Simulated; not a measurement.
## 2H-WSTe 4 layers, 2H (AA'): dipole of the cell against applied field, fitted and tested on a withheld row

System: 2H-WSTe 4 layers, 2H (AA'), 4 Te, 4 W and 4 S in the cell. Cell as run: a = 3.324, b = 3.324, c = 40.750 Å, angles 90.0, 90.0, 120.0°, 12 atoms. From the study “4-layer 2H-WSTe (2H stacking) in a perpendicular field”.

Method: plane-wave DFT, PBE-D3(BJ), built-in PAW (set soft_1); response to a field along the normal, atoms held; PAW set soft_1. The program's warnings: vacuum below Fermi and xc potential rough in thin density. There is no gap over 0.03 eV, with or without the field. The main runs have no spin polarisation; a magnetic state could lie lower and would change these results. Spin-orbit coupling is left out, which matters for the bands of elements this heavy.

Results; the value marked ? is withheld:

```csv
applied field (V/Å),dipole of the cell (e·Å)
-0.1,-0.2701
0,?
0.1,-0.0034
0.2,0.1301
0.3,0.2636
```

Q: Fit the rows given and predict the dipole of the cell at applied field = 0 V/Å.

**Law.** In a weak field the induced dipole is proportional to the field, so the points should lie on a straight line whose intercept is the permanent dipole. In symbols, p = c0 + c1 F, with dipole of the cell in e·Å.

**Fit.** Least squares on 4 rows: the means are 0.125 for F and 0.03005 for the value; the sums about the means are Sxx = 0.0875 and Sxy = 0.116745. So c1 = Sxy/Sxx = 1.33423 and c0 = 0.03005 − c1 × 0.125 = -0.136729.

```csv
applied field (V/Å),computed,fit,computed − fit
-0.1,-0.2701,-0.27015,0.00005
0.1,-0.0034,-0.00331,-0.00009
0.2,0.1301,0.13012,-0.00002
0.3,0.2636,0.26354,0.00006
```

The slope, 1.33 e Å²/V, is the response of the cell; times 14.40 eV Å it is a polarisability volume α of 19.2 Å³. Over the cell's area of 9.567 Å², 4πα/A = 25.2 Å, which in a slab model is d (1 − 1/ε).

**Prediction.** At applied field = 0 V/Å the law predicts -0.13673 e·Å. The computed value is -0.1368 e·Å, within one unit of its last digit of the prediction. The row lies between fitted rows, so this is an interpolation. The miss is of the size of the rounding of the printed values.

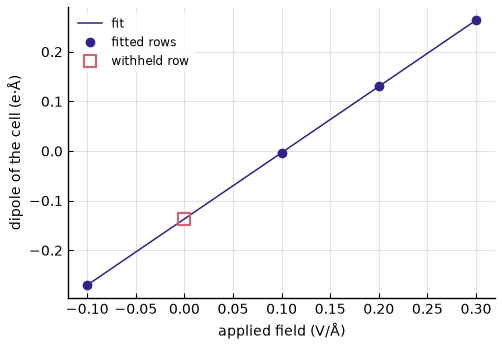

The rows, the fitted law and the withheld row.

Measured cost of this study's runs, whether or not they are used above (PBE-D3(BJ), TeWS, 12 atoms, k-mesh 18×18×1, cutoff 420 eV), all on 4 threads of Arm Neoverse V1, shared host:

| run | runs | wall time |
| --- | --- | --- |
| SCF, bands and DOS | 1 | 2 min |
| SCF and bands | 4 | 1.9 to 2.1 min each |

[Logs are printed without paths, hosts, clocks, repeated set-up lines and the standing remarks that a program may print on its own settings, such as how far it seeks lower states.]

[Hosts, paths, dates, database ids (printed as entryN), source tags and the programs' standing remarks are cut or masked in the printed files.]

[Maps of the electrostatic potential energy from the program leave out the sawtooth potential of an applied field or a dipole correction, so their vacuum need not be flat; planar profiles and work functions include it.]
